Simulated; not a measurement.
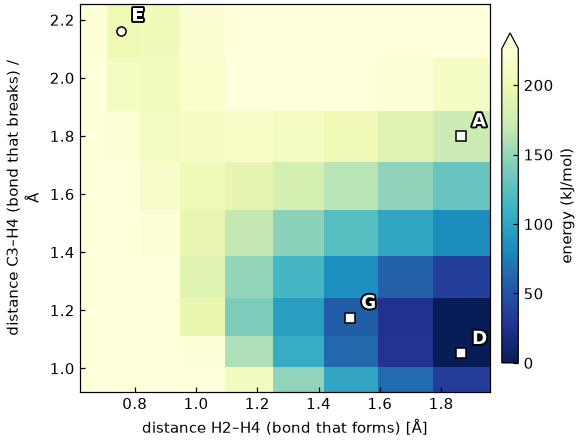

The reacting system CH₅Al. The first coordinate is: distance H2–H4 (bond that forms); the second: distance C3–H4 (bond that breaks). Relaxed at each point: all other coordinates. Grid: 9 × 9 points. Points are written as (first, second). Energies are in kJ/mol, from the lowest grid point. The reference is spin-restricted, so regions where a bond is pulled apart into radicals lie too high. Computed with RKS r2SCAN-D4/def2-TZVP.

In the figure: one coloured cell a grid point, one colour for all values above the top of the scale, lettered points.

Q: Rank the lettered points by energy, lowest first.

A: D (0 kJ/mol), G (57 kJ/mol), A (174 kJ/mol), E (200 kJ/mol).

Time and hardware: the run behind this (7 atoms in its input) took 19 min (wall time) on one thread of Intel Xeon Platinum 8259CL (Skylake/Cascade Lake). The host was shared with other jobs. The program was a development build.
